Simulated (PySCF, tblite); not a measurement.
# C7H14O3: Lewis adducts, part 2 of 4

tblite 0.8.0 and PySCF 2.14.0. Atoms count from 0. The steps go on from the part before.

## (6) Optimising the geometry with GFN2-xTB

This step treats C7H15O3−, `CCCCO[C@H]([O-])[C@H](C)O`.

What the job is given:

```
{"job": {"kind": "relax", "xc": "GFN2-xTB", "basis": "xTB"}, "charge": -1, "multiplicity": 1}
C     -3.546000    -0.527000     0.023500
C     -2.344700     0.383500    -0.008300
C     -1.441300     0.158100    -1.210700
C     -0.227100     1.057500    -1.272000
O      0.630100     0.798300    -0.116200
C      1.491800    -0.193800    -0.226200
O      1.648300    -0.890100    -1.201200
C      2.336900    -0.369800     1.049700
C      3.115200     0.870800     1.402900
O      3.165400    -1.476300     0.884500
H     -3.287400    -1.590000     0.024200
H     -4.203200    -0.356400    -0.857400
H     -4.194500    -0.338200     0.935900
H     -2.636700     1.432000     0.054000
H     -1.741000     0.213700     0.923000
H     -1.157100    -0.888800    -1.271000
H     -2.037800     0.385600    -2.126000
H     -0.493300     2.095400    -1.176000
H      0.346900     0.885900    -2.166900
H      1.608000    -0.586700     1.864000
H      3.788600     1.160700     0.595800
H      2.426200     1.726300     1.596800
H      3.712900     0.699600     2.329100
H      3.000500    -1.833100    -0.018000
H      2.218500     0.478800    -0.731100
```

Output:

```text
step      E/eV     max force
  0    -949.32692   13.910
  1    -951.96762    5.317
  2    -952.56559    2.847
  3    -953.00674    2.274
  4    -953.10484    1.044
  5    -953.21393    0.826
  6    -953.24474    0.579
  7    -953.27692    0.599
  8    -953.30574    0.537
  9    -953.33024    0.559
 10    -953.34685    0.330
 11    -953.35965    0.397
 12    -953.37149    0.391
 13    -953.38331    0.420
 14    -953.39211    0.248
 15    -953.39803    0.194
 16    -953.40349    0.247
 17    -953.40821    0.303
 18    -953.41116    0.201
 19    -953.41260    0.086
 20    -953.41355    0.085
 21    -953.41465    0.150
 22    -953.41585    0.157
 23    -953.41683    0.090
 24    -953.41758    0.080
 25    -953.41832    0.098
 26    -953.41924    0.143
 27    -953.42040    0.135
 28    -953.42176    0.096
 29    -953.42330    0.102
 30    -953.42509    0.121
 31    -953.42721    0.159
 32    -953.42957    0.126
 33    -953.43212    0.108
 34    -953.43489    0.124
 35    -953.43781    0.178
 36    -953.44074    0.166
 37    -953.44340    0.098
 38    -953.44568    0.103
 39    -953.44791    0.117
 40    -953.45058    0.151
 41    -953.45370    0.129
 42    -953.45696    0.117
 43    -953.45988    0.152
 44    -953.46092    0.188
 45    -953.46490    0.160
 46    -953.46795    0.159
 47    -953.47249    0.167
 48    -953.47646    0.159
 49    -953.48025    0.099
 50    -953.48222    0.081
 51    -953.48289    0.102
 52    -953.48423    0.099
 53    -953.48514    0.061
 54    -953.48645    0.052
 55    -953.48710    0.058
 56    -953.48842    0.063
 57    -953.48927    0.054
 58    -953.48980    0.046
 59    -953.49016    0.043
 60    -953.49061    0.043
 61    -953.49115    0.060
 62    -953.49175    0.063
 63    -953.49227    0.048
 64    -953.49264    0.062
 65    -953.49303    0.062
 66    -953.49354    0.050
 67    -953.49463    0.044
 68    -953.49524    0.048
 69    -953.49633    0.053
 70    -953.49717    0.068
 71    -953.49789    0.054
 72    -953.49852    0.061
 73    -953.49911    0.059
 74    -953.49982    0.053
 75    -953.50040    0.050
 76    -953.50100    0.057
 77    -953.50167    0.056
 78    -953.50235    0.043
 79    -953.50299    0.046
 80    -953.50346    0.043
 81    -953.50392    0.068
 82    -953.50433    0.047
 83    -953.50488    0.030
 84    -953.50517    0.036
 85    -953.50562    0.038
 86    -953.50601    0.045
 87    -953.50649    0.051
 88    -953.50705    0.050
 89    -953.50777    0.053
 90    -953.50864    0.062
 91    -953.50954    0.057
 92    -953.51022    0.045
 93    -953.51062    0.040
 94    -953.51090    0.033
 95    -953.51118    0.031
 96    -953.51157    0.030
 97    -953.51192    0.033
 98    -953.51225    0.032
 99    -953.51256    0.034
100    -953.51288    0.039
101    -953.51322    0.038
102    -953.51359    0.047
103    -953.51403    0.049
104    -953.51462    0.049
105    -953.51539    0.058
106    -953.51622    0.053
107    -953.51694    0.062
108    -953.51756    0.064
109    -953.51819    0.058
110    -953.51893    0.060
111    -953.51976    0.058
112    -953.52053    0.064
113    -953.52116    0.076
114    -953.52187    0.065
115    -953.52280    0.054
116    -953.52385    0.076
117    -953.52485    0.070
118    -953.52591    0.061
119    -953.52684    0.052
120    -953.52745    0.048
121    -953.52794    0.044
122    -953.52835    0.057
123    -953.52873    0.062
124    -953.52909    0.056
125    -953.52947    0.044
126    -953.52981    0.029
127    -953.53007    0.030
128    -953.53028    0.033
129    -953.53052    0.033
130    -953.53079    0.030
131    -953.53107    0.029
132    -953.53135    0.038
133    -953.53164    0.045
134    -953.53199    0.044
135    -953.53240    0.041
136    -953.53276    0.039
137    -953.53304    0.035
138    -953.53327    0.032
139    -953.53353    0.036
140    -953.53380    0.040
141    -953.53407    0.037
142    -953.53426    0.030
143    -953.53438    0.025
144    -953.53450    0.025
145    -953.53465    0.027
146    -953.53482    0.034
147    -953.53498    0.031
148    -953.53513    0.030
149    -953.53528    0.029
150    -953.53540    0.024
151    -953.53549    0.016
152    -953.53554    0.013
153    -953.53558    0.015
154    -953.53562    0.021
155    -953.53567    0.021
156    -953.53570    0.013
157    -953.53572    0.009
```

Along the way: (not every step is listed)

```csv
step,energy from step 0 (eV),largest force (eV/Å)
0,0.0000,13.9099
1,-2.6407,5.3173
2,-3.2387,2.8466
3,-3.6798,2.2740
4,-3.7779,1.0439
5,-3.8870,0.8257
6,-3.9178,0.5787
7,-3.9500,0.5987
8,-3.9788,0.5373
22,-4.0889,0.1565
36,-4.1138,0.1656
50,-4.1553,0.0815
64,-4.1657,0.0625
78,-4.1754,0.0430
92,-4.1833,0.0447
106,-4.1893,0.0534
120,-4.2005,0.0482
134,-4.2051,0.0439
148,-4.2082,0.0296
152,-4.2086,0.0125
153,-4.2087,0.0149
154,-4.2087,0.0206
155,-4.2088,0.0206
156,-4.2088,0.0127
157,-4.2088,0.0093
```

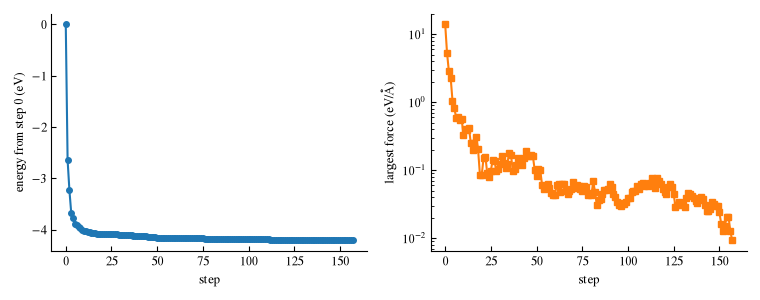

Energy and largest force along the relaxation.

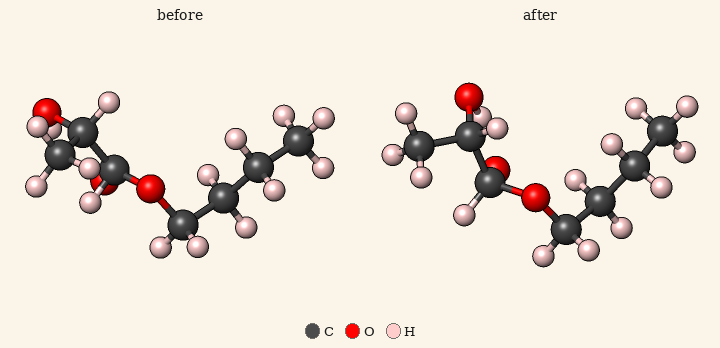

Before and after, at one scale.

Close pairs (by a distance rule), those that changed most:

| bond | before (Å) | after (Å) | change (Å) |
| --- | --- | --- | --- |
| O4–C5 | 1.319 | 1.482 | +0.163 |
| C5–O6 | 1.208 | 1.300 | +0.091 |
| C3–O4 | 1.462 | 1.394 | -0.068 |
| O9–H23 | 0.984 | 1.045 | +0.061 |
| C5–C7 | 1.540 | 1.587 | +0.047 |
| C0–H12 | 1.135 | 1.090 | -0.045 |
| C1–H14 | 1.123 | 1.091 | -0.032 |
| C8–H21 | 1.115 | 1.089 | -0.027 |

The next job starts from the end point, and lists it.

## (7) Infrared spectrum with GFN2-xTB

What the job is given:

```
{"job": {"kind": "ir", "xc": "GFN2-xTB", "basis": "xTB"}, "charge": -1, "multiplicity": 1}
C     -3.243876    -0.926171     0.006207
C     -2.335426     0.293139    -0.088578
C     -1.421842     0.239476    -1.307430
C     -0.357472     1.342859    -1.245773
O      0.468977     1.228088    -0.128765
C      1.578811     0.264270    -0.314471
O      1.274320    -0.861372    -0.888094
C      2.101977    -0.001447     1.160293
C      3.549313     0.456266     1.346038
O      1.963263    -1.371141     1.351041
H     -2.643021    -1.828088     0.093461
H     -3.866747    -1.013494    -0.884158
H     -3.895948    -0.859040     0.877020
H     -2.942564     1.205069    -0.122185
H     -1.698165     0.344883     0.795391
H     -0.872548    -0.703693    -1.315876
H     -1.999891     0.336451    -2.232789
H     -0.838344     2.332475    -1.178802
H      0.246851     1.310438    -2.167698
H      1.452923     0.552609     1.857764
H      4.189238    -0.070893     0.640921
H      3.628014     1.527945     1.171318
H      3.887084     0.231206     2.358150
H      1.603270    -1.603405     0.397787
H      2.351141     0.869375    -0.878394
```

Output:

```text
mode    cm-1     km/mol
  1       0.6      4.38
  2      34.7      4.89
  3      57.9      2.46
  4      81.5      0.01
  5     150.8      1.69
  6     188.2      2.44
  7     211.7      1.66
  8     232.7      0.74
  9     248.3      2.33
 10     279.0      0.37
 11     328.5      5.96
 12     355.3      1.05
 13     451.3    114.46
 14     471.9     80.93
 15     510.5     12.25
 16     586.8     12.99
 17     688.0     14.70
 18     780.7     39.71
 19     804.2     75.28
 20     852.7     59.77
 21     871.8      6.47
 22     896.3     20.63
 23     933.5    121.59
 24     948.7     92.02
 25     972.4     17.12
 26     995.3     30.17
 27    1046.1     11.12
 28    1079.6     41.95
 29    1099.5     18.41
 30    1108.0     92.97
 31    1128.2     31.96
 32    1141.4     19.87
 33    1151.4      3.49
 34    1200.0    129.32
 35    1227.4     30.31
 36    1235.6    257.88
 37    1248.0     20.13
 38    1278.4     15.03
 39    1283.6     58.51
 40    1306.1      7.96
 41    1328.0     40.86
 42    1347.2     63.08
 43    1351.4     17.62
 44    1359.7     20.28
 45    1375.0      6.38
 46    1404.7      0.11
 47    1458.6     19.21
 48    1461.7    104.13
 49    1479.6    258.79
 50    1493.6      0.54
 51    1494.0     10.20
 52    1506.1      0.51
 53    1508.1      1.23
 54    1512.0      1.13
 55    2205.5    795.40
 56    2464.2    347.75
 57    2816.0     91.96
 58    2833.1    139.55
 59    2838.9    125.02
 60    2917.7     77.00
 61    2924.8    140.13
 62    2983.2     93.45
 63    2989.7     14.79
 64    2991.5     11.14
 65    3001.8     79.07
 66    3005.5     71.28
 67    3006.5     82.47
 68    3018.6     50.74
 69    3039.6     32.07
ZPE 553.772  H(298)-E 587.929  G(298)-E 451.483 kJ/mol  S 457.64 J/(mol K)
```

The strongest bands and the atoms that carry them (share of the mass-weighted mode):

| cm⁻¹ | km/mol | atoms |
| --- | --- | --- |
| 1200 | 129.3 | H19 57 %, H23 10 % |
| 1236 | 257.9 | C5 22 %, O6 19 %, H24 11 % |
| 1480 | 258.8 | H23 46 %, C5 11 % |
| 2206 | 795.4 | H23 91 % |
| 2464 | 347.8 | H24 92 % |
| 2833 | 139.6 | H19 93 % |
| 2839 | 125.0 | H17 60 %, H18 36 % |
| 2925 | 140.1 | H13 50 %, H16 42 % |

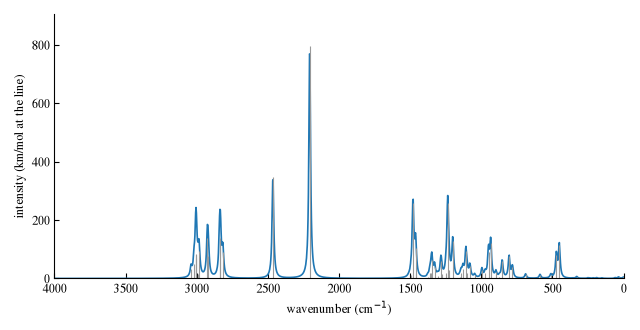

The infrared spectrum from these modes, unscaled. Lines are broadened to a width of 14 cm⁻¹ (Lorentzian).

## (8) Optimising the geometry at PBE0-D3(BJ)/ma-def2-SVP

This step treats C₇H₁₅O₃−, `CCCCO[C@H]([O-])[C@H](C)O`.

The job, as its differences from that of step 7:

```diff
@@ -1,2 +1,2 @@
-{"job": {"kind": "ir", "xc": "GFN2-xTB", "basis": "xTB"}, "charge": -1, "multiplicity": 1}
+{"job": {"xc": "PBE0", "basis": "ma-def2-SVP", "d3": "d3bj", "grid": 1, "kind": "geom"}, "charge": -1, "multiplicity": 1}
 C     -3.243876    -0.926171     0.006207
```

Output:

```text
step   0  E = -500.57274637  max force = 0.015206
step   1  E = -500.57559787  max force = 0.007871
step   2  E = -500.57589011  max force = 0.005148
step   3  E = -500.57606734  max force = 0.001245
step   4  E = -500.57612662  max force = 0.001195
step   5  E = -500.57611805  max force = 0.001403
step   6  E = -500.57611725  max force = 0.000652
step   7  E = -500.57613230  max force = 0.000314
optimisation converged
```

It took 4.1 min on 1 thread of Arm Neoverse V2, shared host; peak memory 1.3 GiB.

Step by step:

```csv
step,energy from step 0 (eV),largest force component (eV/Å)
0,0.0000,0.7819
1,-0.0776,0.4047
2,-0.0855,0.2647
3,-0.0904,0.0640
4,-0.0920,0.0614
5,-0.0917,0.0721
6,-0.0917,0.0335
7,-0.0921,0.0161
```

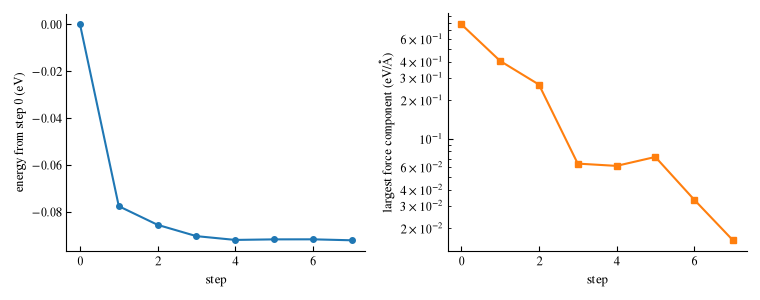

Energy and largest force along the relaxation.

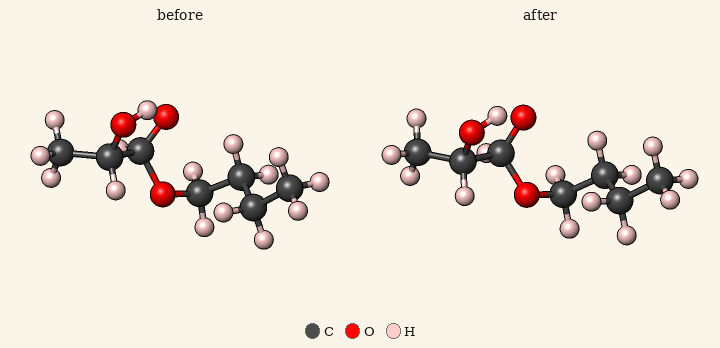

The geometry before (left) and after (right).

Close pairs (by a distance rule), those that changed most:

| bond | before (Å) | after (Å) | change (Å) |
| --- | --- | --- | --- |
| O9–H23 | 1.045 | 1.017 | -0.028 |
| C8–H21 | 1.089 | 1.104 | +0.016 |
| C0–H10 | 1.087 | 1.102 | +0.015 |
| C8–H20 | 1.088 | 1.103 | +0.015 |
| C0–H11 | 1.090 | 1.104 | +0.014 |
| C2–H16 | 1.095 | 1.109 | +0.014 |
| C0–H12 | 1.090 | 1.103 | +0.013 |
| C8–H22 | 1.090 | 1.103 | +0.012 |

The next job starts from the end point, and lists it.

```
                         at the end point                value
  point group (found at 0.08 Å tolerance)                   C1
rotational constants (GHz, main isotopes)  2.521, 0.617, 0.564
```

## (9) Single point (C7H15O3−): wB97X-D3(BJ)/ma-def2-SVP

Geometry: PBE0-D3(BJ)/ma-def2-SVP.

What the job is given:

```
{"job": {"kind": "sp", "xc": "wB97X", "basis": "ma-def2-SVP", "d3": "d3bj", "grid": 2}, "charge": -1, "multiplicity": 1}
C     -3.391737    -1.159606    -0.163294
C     -2.423695     0.007372    -0.041864
C     -1.484249     0.139408    -1.230215
C     -0.471530     1.269742    -1.068314
O      0.345226     1.132526     0.047543
C      1.557922     0.324524    -0.205613
O      1.333339    -0.886221    -0.652290
C      2.293221     0.274160     1.186579
C      3.741640     0.724791     1.070317
O      2.208798    -1.051348     1.617062
H     -2.845796    -2.114547    -0.235479
H     -4.018446    -1.071482    -1.068138
H     -4.069397    -1.227768     0.704484
H     -2.992012     0.948584     0.090795
H     -1.806195    -0.107038     0.864057
H     -0.903994    -0.789116    -1.354563
H     -2.068322     0.311264    -2.157116
H     -1.012410     2.234265    -0.966586
H      0.141985     1.339099    -1.992933
H      1.756320     0.942433     1.888057
H      4.263202     0.121088     0.308288
H      3.803354     1.786903     0.774097
H      4.271497     0.597159     2.029131
H      1.803626    -1.444235     0.771098
H      2.146402     0.975899    -0.918569
```

Output:

```text
coarse grid: 20160 points
cycle   1  E = -500.9895933562  dE =  1.405e+00  |g| = 1.096e+00  |ddm| = 5.632e+00
cycle   2  E = -500.9475976790  dE =  4.200e-02  |g| = 1.269e+00  |ddm| = 4.944e+00
cycle   3  E = -501.2396627060  dE = -2.921e-01  |g| = 9.233e-02  |ddm| = 3.270e+00
cycle   4  E = -501.2408102763  dE = -1.148e-03  |g| = 6.499e-02  |ddm| = 2.401e-01
cycle   5  E = -501.2416049558  dE = -7.947e-04  |g| = 1.265e-02  |ddm| = 1.297e-01
cycle   6  E = -501.2416395163  dE = -3.456e-05  |g| = 3.241e-03  |ddm| = 3.273e-02
cycle   7  E = -501.2416425656  dE = -3.049e-06  |g| = 7.262e-04  |ddm| = 1.019e-02
final grid: 192664 points
cycle   8  E = -501.3318443193  dE = -4.484e-05  |g| = 8.686e-03  |ddm| = 7.497e-02
cycle   9  E = -501.3318427421  dE =  1.577e-06  |g| = 9.568e-03  |ddm| = 2.566e-02
cycle  10  E = -501.3318588373  dE = -1.610e-05  |g| = 3.376e-04  |ddm| = 1.224e-02
cycle  11  E = -501.3318588732  dE = -3.588e-08  |g| = 2.169e-04  |ddm| = 1.678e-03
cycle  12  E = -501.3318588856  dE = -1.242e-08  |g| = 3.837e-05  |ddm| = 5.562e-04
cycle  13  E = -501.3318588861  dE = -5.023e-10  |g| = 2.348e-05  |ddm| = 2.165e-04
converged SCF energy = -501.3318588861
```

It took 26 s on 1 thread of Arm Neoverse V2, shared host; peak memory 1.2 GiB.

## (10) Single point (C7H15O3−): wB97X-D3(BJ)/ma-def2-SVP in dichloromethane

Geometry: PBE0-D3(BJ)/ma-def2-SVP.

The job, as its differences from that of step 9:

```diff
@@ -1,2 +1,2 @@
-{"job": {"kind": "sp", "xc": "wB97X", "basis": "ma-def2-SVP", "d3": "d3bj", "grid": 2}, "charge": -1, "multiplicity": 1}
+{"job": {"kind": "sp", "xc": "wB97X", "basis": "ma-def2-SVP", "d3": "d3bj", "grid": 2, "solvent": "dichloromethane"}, "charge": -1, "multiplicity": 1}
 C     -3.391737    -1.159606    -0.163294
```

Output:

```text
final grid: 192664 points
cycle   1  E = -501.4125421338  dE = -3.461e-03  |g| = 3.298e-02  |ddm| = 9.758e-01
cycle   2  E = -501.4128485170  dE = -3.064e-04  |g| = 2.572e-02  |ddm| = 2.357e-01
cycle   3  E = -501.4129844231  dE = -1.359e-04  |g| = 6.399e-03  |ddm| = 5.995e-02
cycle   4  E = -501.4130027647  dE = -1.834e-05  |g| = 3.124e-03  |ddm| = 4.634e-02
cycle   5  E = -501.4130060050  dE = -3.240e-06  |g| = 7.782e-04  |ddm| = 1.849e-02
cycle   6  E = -501.4130061925  dE = -1.875e-07  |g| = 3.107e-04  |ddm| = 3.882e-03
cycle   7  E = -501.4130062265  dE = -3.398e-08  |g| = 9.530e-05  |ddm| = 1.792e-03
cycle   8  E = -501.4130062326  dE = -6.117e-09  |g| = 2.098e-05  |ddm| = 1.161e-03
converged SCF energy = -501.4130062326
```

It took 25 s on 1 thread of Arm Neoverse V2, shared host; peak memory 1.6 GiB.

## (11) Single point (C7H14O3): wB97X-D3(BJ)/ma-def2-SVP in dichloromethane

Geometry: PBE0-D3(BJ)/ma-def2-SVP.

What the job is given:

```
{"job": {"kind": "sp", "xc": "wB97X", "basis": "ma-def2-SVP", "d3": "d3bj", "grid": 2, "solvent": "dichloromethane"}, "charge": 0, "multiplicity": 1}
C     -3.562282    -0.520849     0.028801
C     -2.333923     0.374861     0.014675
C     -1.458706     0.165708    -1.213926
C     -0.224576     1.042867    -1.251427
O      0.633335     0.802144    -0.127549
C      1.502777    -0.192119    -0.217443
O      1.647917    -0.895949    -1.190160
C      2.325477    -0.378809     1.044639
C      3.106197     0.877605     1.404085
O      3.174734    -1.473622     0.879241
H     -3.280522    -1.586004     0.031067
H     -4.194706    -0.349664    -0.857287
H     -4.183313    -0.340589     0.919276
H     -2.644072     1.433964     0.062847
H     -1.733572     0.196747     0.922502
H     -1.150709    -0.890713    -1.291984
H     -2.038965     0.379379    -2.129029
H     -0.489750     2.106787    -1.172552
H      0.349031     0.879998    -2.175274
H      1.598671    -0.589544     1.855193
H      3.796115     1.148163     0.590699
H      2.429155     1.721421     1.597593
H      3.701537     0.684368     2.307289
H      3.014459    -1.818676    -0.012925
```

Output:

```text
final grid: 187288 points
cycle   1  E = -500.7237742622  dE = -6.599e-04  |g| = 2.107e-02  |ddm| = 3.291e-01
cycle   2  E = -500.7238041403  dE = -2.988e-05  |g| = 2.238e-02  |ddm| = 8.599e-02
cycle   3  E = -500.7238956615  dE = -9.152e-05  |g| = 3.365e-03  |ddm| = 2.792e-02
cycle   4  E = -500.7239001555  dE = -4.494e-06  |g| = 1.795e-03  |ddm| = 1.910e-02
cycle   5  E = -500.7239010962  dE = -9.407e-07  |g| = 4.290e-04  |ddm| = 5.748e-03
cycle   6  E = -500.7239011553  dE = -5.910e-08  |g| = 1.119e-04  |ddm| = 1.556e-03
cycle   7  E = -500.7239011613  dE = -6.078e-09  |g| = 4.166e-05  |ddm| = 5.678e-04
converged SCF energy = -500.7239011613
```

Wall time 21 s (1 thread of Arm Neoverse V2, shared host); peak memory 1.6 GiB.

[end of part 2 of 4]
